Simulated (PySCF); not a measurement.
# C₅H₅ClO: reorganisation energies

Wanted: reorganisation energies for C₅H₅ClO (`C=C/C(Cl)=C/C=O`).

Programs: PySCF 2.14.0, with routines of our own; each step states its level. All values are computed. Atoms count from 0.

## 1. The system as given

12 atoms, charge 0, multiplicity 1; geometry from: GFN2-xTB.

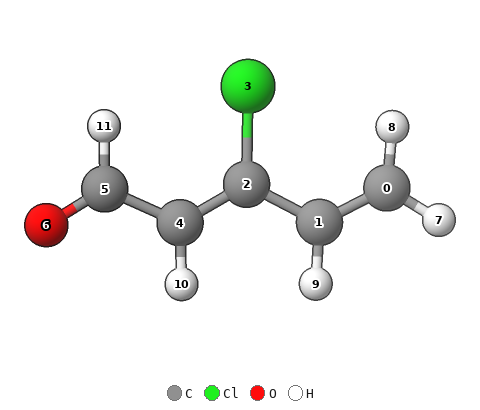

The starting geometry (carbon grey, chlorine green, oxygen red, hydrogen white).

## 2. Relaxing the molecule at B3LYP/cc-pVDZ

Job settings and geometry (Å):

```
{"job": {"xc": "B3LYP", "basis": "cc-pVDZ", "grid": 1, "kind": "geom"}, "charge": 0, "multiplicity": 1}
C      2.208149     0.076396     1.089163
C      1.315917     0.288896     0.126340
C     -0.078015    -0.100972     0.171832
Cl    -0.612644    -0.903743     1.597993
C     -0.931434     0.143967    -0.843158
C     -2.340072    -0.213192    -0.876061
O     -3.076481     0.022576    -1.803177
H      3.229845     0.395094     0.984200
H      1.947786    -0.420131     2.008374
H      1.605749     0.790373    -0.786752
H     -0.557405     0.650440    -1.722372
H     -2.710196    -0.730391     0.027591
```

Launch:

```sh
> OMP_NUM_THREADS=1 python excited_run.py task.json out
```

One launch serves the whole session: the jobs run in the order shown.

What it wrote:

```text
step   0  E = -728.94696321  max force = 0.016507
step   1  E = -728.94922838  max force = 0.005500
step   2  E = -728.94930103  max force = 0.002972
step   3  E = -728.94929658  max force = 0.002176
step   4  E = -728.94935204  max force = 0.000464
step   5  E = -728.94933591  max force = 0.000988
step   6  E = -728.94935591  max force = 0.000340
optimisation converged
```

Run time: 35 s. Hardware: 1 thread of Intel Xeon Platinum 8488C, shared host; peak memory 0.55 GiB.

The steps of the relaxation:

```tsv
step	energy from step 0 (eV)	largest force component (eV/Å)
0	0.0000	0.8488
1	-0.0616	0.2828
2	-0.0636	0.1528
3	-0.0635	0.1119
4	-0.0650	0.0239
5	-0.0646	0.0508
6	-0.0651	0.0175
```

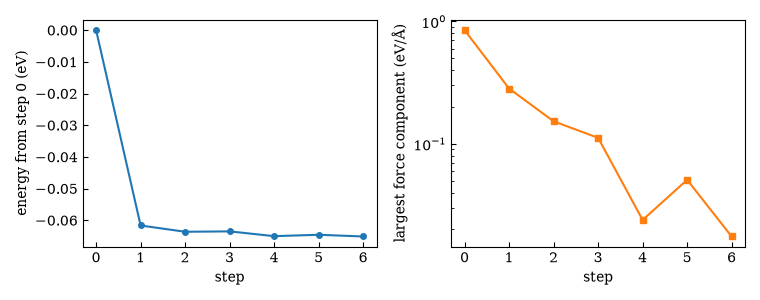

Energy and force, step by step.

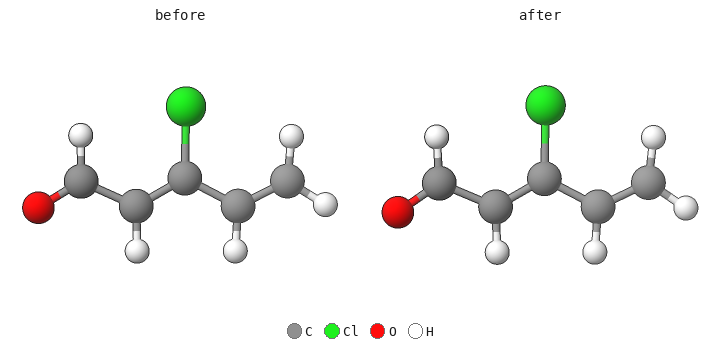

The geometry before (left) and after (right).

Close pairs (by a distance rule), those that changed most:

```tsv
bond	before (Å)	after (Å)	change (Å)
C2–Cl3	1.722	1.764	+0.043
C4–C5	1.454	1.470	+0.016
C0–H7	1.075	1.092	+0.016
C0–H8	1.077	1.091	+0.015
C1–H9	1.081	1.095	+0.013
C4–H10	1.081	1.094	+0.013
C0–C1	1.330	1.342	+0.012
C1–C2	1.448	1.459	+0.011
```

The next job starts from the end point, and lists it.

```tsv
at the end point	value
point group (found at 0.08 Å tolerance)	Cs
rotational constants (GHz, main isotopes)	4.183, 1.247, 0.961
dipole moment (D)	3.53
```

## 3. Relaxation after adding or removing an electron (C5H5ClO+ (doublet)): UKS B3LYP/cc-pVDZ

Job settings and geometry (Å):

```
{"job": {"kind": "ionopt", "ions": [1], "xc": "B3LYP", "basis": "cc-pVDZ", "grid": 1}, "charge": 1, "multiplicity": 2}
C      2.763514    -2.374819     3.026878
C      1.843802    -2.178987     2.070087
C      0.440924    -2.579222     2.108787
Cl    -0.107660    -3.398424     3.571902
C     -0.413442    -2.345713     1.084346
C     -1.835731    -2.708526     1.009038
O     -2.518295    -2.464900     0.030895
H      3.789150    -2.030648     2.881905
H      2.522005    -2.876996     3.965237
H      2.127131    -1.671742     1.142292
H     -0.020032    -1.834409     0.200581
H     -2.259066    -3.224615     1.901276
```

Method: UKS B3LYP/cc-pVDZ geometry optimisation of the ion from the geometry of its parent, gas phase.

What it wrote:

```text
step       E/Eh        max force   <S^2>
  0    -728.60543994   0.063910   0.7592
  1    -728.61314928   0.015321   0.7583
  2    -728.61323984   0.013053   0.7568
  3    -728.61491292   0.012249   0.7586
  4    -728.61639017   0.023128   0.7740
  5    -728.61713224   0.013006   0.7857
  6    -728.61790012   0.012294   0.7859
  7    -728.61815339   0.005323   0.7848
  8    -728.61846423   0.002252   0.7846
  9    -728.61850390   0.001666   0.7844
 10    -728.61853121   0.001025   0.7842
 11    -728.61853769   0.001021   0.7842
 12    -728.61854176   0.000275   0.7843
optimisation converged
```

It took 2.5 min on 1 thread of Intel Xeon Platinum 8488C, shared host; peak memory 0.58 GiB.

From this job:

```tsv
quantity	value
geometry moved (RMSD)	0.147 Å
⟨S²⟩	0.784
```

Bonds of the start that changed most:

```tsv
bond	start (Å)	end (Å)
C2–Cl3	1.764	1.717
C2–C4	1.354	1.401
C1–C2	1.459	1.434
C0–C1	1.341	1.367
C5–H11	1.114	1.109
C4–C5	1.470	1.464
```

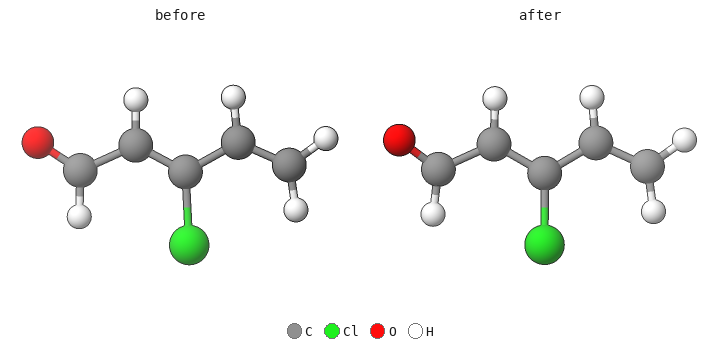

Before and after.

Mulliken spin populations:

```tsv
atom	value (e)
C0	0.25
C1	0.02
C2	0.02
Cl3	0.05
C4	0.38
C5	-0.12
O6	0.41
H7	-0.01
H8	-0.01
H9	0.00
H10	-0.01
H11	0.02
```

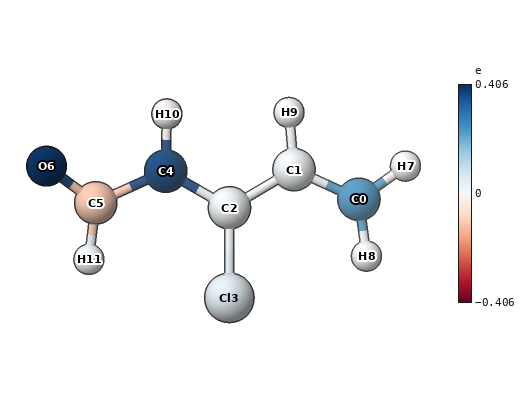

Mulliken spin populations, as colours on the atoms.

## 4. Relaxation after adding or removing an electron (C₅H₅ClO− (doublet)): UKS B3LYP/cc-pVDZ

The job, as its differences from that of step 3:

```diff
@@ -1,2 +1,2 @@
-{"job": {"kind": "ionopt", "ions": [1], "xc": "B3LYP", "basis": "cc-pVDZ", "grid": 1}, "charge": 1, "multiplicity": 2}
+{"job": {"kind": "ionopt", "ions": [-1], "xc": "B3LYP", "basis": "cc-pVDZ", "grid": 1}, "charge": -1, "multiplicity": 2}
 C      2.763514    -2.374819     3.026878
```

Method: UKS B3LYP/cc-pVDZ geometry optimisation of the ion from the geometry of its parent, gas phase.

What it wrote:

```text
step       E/Eh        max force   <S^2>
  0    -728.96531287   0.076090   0.7610
  1    -728.97899995   0.010324   0.7663
  2    -728.97893219   0.005744   0.7659
  3    -728.97978372   0.003328   0.7660
  4    -728.97984805   0.003129   0.7660
  5    -728.97996944   0.003538   0.7661
  6    -728.98000222   0.002158   0.7660
  7    -728.98003050   0.000541   0.7660
  8    -728.98001825   0.001335   0.7661
  9    -728.98003094   0.000576   0.7661
 10    -728.98003362   0.000232   0.7661
optimisation converged
```

It took 91 s on 1 thread of Intel Xeon Platinum 8488C, shared host; peak memory 0.62 GiB.

In short:

```tsv
quantity	value
geometry moved (RMSD)	0.052 Å
⟨S²⟩	0.766
```

Bonds of the start that changed most:

```tsv
bond	start (Å)	end (Å)
C2–C4	1.354	1.407
C4–C5	1.470	1.417
C1–C2	1.459	1.413
C2–Cl3	1.764	1.806
C5–O6	1.217	1.256
C0–C1	1.341	1.377
```

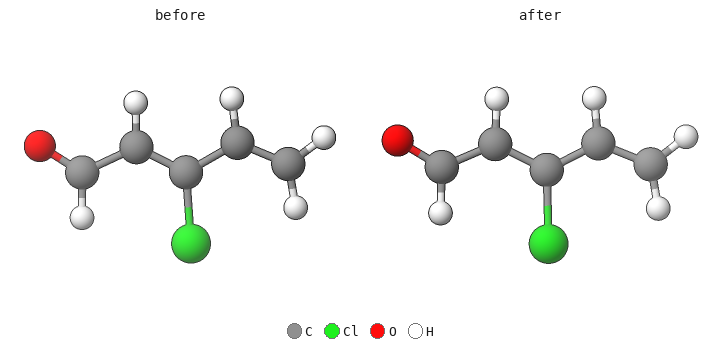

Before and after.

## 5. Reorganisation energies: UKS B3LYP/cc-pVDZ

The job, as its differences from that of step 4:

```diff
@@ -1,2 +1,2 @@
-{"job": {"kind": "ionopt", "ions": [-1], "xc": "B3LYP", "basis": "cc-pVDZ", "grid": 1}, "charge": -1, "multiplicity": 2}
+{"job": {"kind": "reorg", "ions": [1, -1], "xc": "B3LYP", "basis": "cc-pVDZ", "grid": 1}, "charge": 0, "multiplicity": 1}
 C      2.763514    -2.374819     3.026878
```

Method: UKS B3LYP/cc-pVDZ four-point reorganisation energy, gas phase.

What it wrote:

```text
final grid: 49760 points
cycle   1  E = -728.7849195324  dE =  9.974e-01  |g| = 8.632e-01  |ddm| = 6.873e+00
cycle   2  E = -726.3316999150  dE =  2.453e+00  |g| = 2.708e+00  |ddm| = 4.197e+00
cycle   3  E = -728.8626559861  dE = -2.531e+00  |g| = 5.047e-01  |ddm| = 3.751e+00
cycle   4  E = -728.9422531921  dE = -7.960e-02  |g| = 1.612e-01  |ddm| = 1.077e+00
cycle   5  E = -728.9435421735  dE = -1.289e-03  |g| = 1.435e-01  |ddm| = 4.411e-01
cycle   6  E = -728.9490255306  dE = -5.483e-03  |g| = 3.356e-02  |ddm| = 2.560e-01
cycle   7  E = -728.9493405449  dE = -3.150e-04  |g| = 7.234e-03  |ddm| = 6.125e-02
cycle   8  E = -728.9493544859  dE = -1.394e-05  |g| = 2.283e-03  |ddm| = 1.887e-02
cycle   9  E = -728.9493553509  dE = -8.650e-07  |g| = 1.444e-03  |ddm| = 6.173e-03
cycle  10  E = -728.9493558546  dE = -5.037e-07  |g| = 4.665e-04  |ddm| = 2.624e-03
cycle  11  E = -728.9493559107  dE = -5.607e-08  |g| = 1.024e-04  |ddm| = 7.935e-04
cycle  12  E = -728.9493559131  dE = -2.417e-09  |g| = 3.712e-05  |ddm| = 1.936e-04
cycle  13  E = -728.9493559134  dE = -3.449e-10  |g| = 6.652e-06  |ddm| = 7.766e-05
converged SCF energy = -728.9493559134

hole transfer: vertical 9.3093 eV, relaxation of the ion converged
  adiabatic 9.0019 eV, lambda(ion) 0.3074, lambda(parent) 0.2005, total 0.5079 eV

electron transfer: vertical 0.5540 eV, relaxation of the ion converged
  adiabatic 0.8348 eV, lambda(ion) 0.2808, lambda(parent) 0.2786, total 0.5594 eV
```

It took 3.7 s on 1 thread of Intel Xeon Platinum 8488C, shared host; peak memory 0.55 GiB.

## 6. Summary of results

| quantity | value |
| --- | --- |
| point group | Cs |
| rotational constants (main isotopes) | 4.18, 1.25, 0.96 GHz |
| geometry moved (RMSD) (step 3, UKS B3LYP/cc-pVDZ) | 0.147 Å |
| geometry moved (RMSD) (step 4, UKS B3LYP/cc-pVDZ) | 0.052 Å |
| hole reorganisation energy (step 5, UKS B3LYP/cc-pVDZ) | 0.5079 eV |
| electron reorganisation energy (step 5, UKS B3LYP/cc-pVDZ) | 0.5594 eV |

Over 6 steps the energy fell by 0.065 eV; of the close pairs, C2–Cl3 changed most, 1.722 to 1.764 Å. In step 3 (relaxation after adding or removing an electron), among the bonds C2–Cl3 changes most, from 1.764 to 1.717 Å. The atoms move far more than that, so angles or torsions carry the main change. In step 4 (relaxation after adding or removing an electron), among the bonds C2–C4 changes most, from 1.354 to 1.407 Å.
